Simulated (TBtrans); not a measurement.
# Eigenchannels: C₃ chain between two Ga chains

The transmission of a C₃ chain between two Ga chains is taken apart here into eigenchannels, independent ways through the junction (PBE in SIESTA and TBtrans, DZP basis). They are numbered by size at each energy, so that one number can stand for different waves at different energies. Both spins are treated alike.

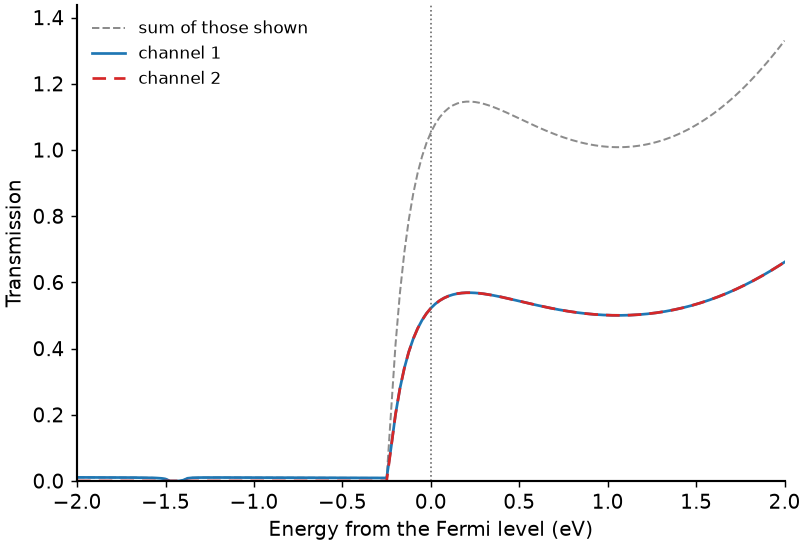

At the Fermi level channel 1, channel 2 and channel 3 pass 0.52, 0.52 and 0.01 of an electron wave for each spin. In this window channel 2 passes more than a tenth only from −0.23 eV on. The leads are straight, evenly spaced chains, which a free chain of such atoms needn't be.

Unless a measurement is named, the values are calculated.

Run time: 2.5 s on 2 MPI ranks of Arm Neoverse V1, shared host (TBtrans, transmission, PBE, Ga10C3, 13 atoms, k-mesh 1×1×2, basis DZP, transverse mesh 1×1). The earlier runs whose files it reads are not counted.
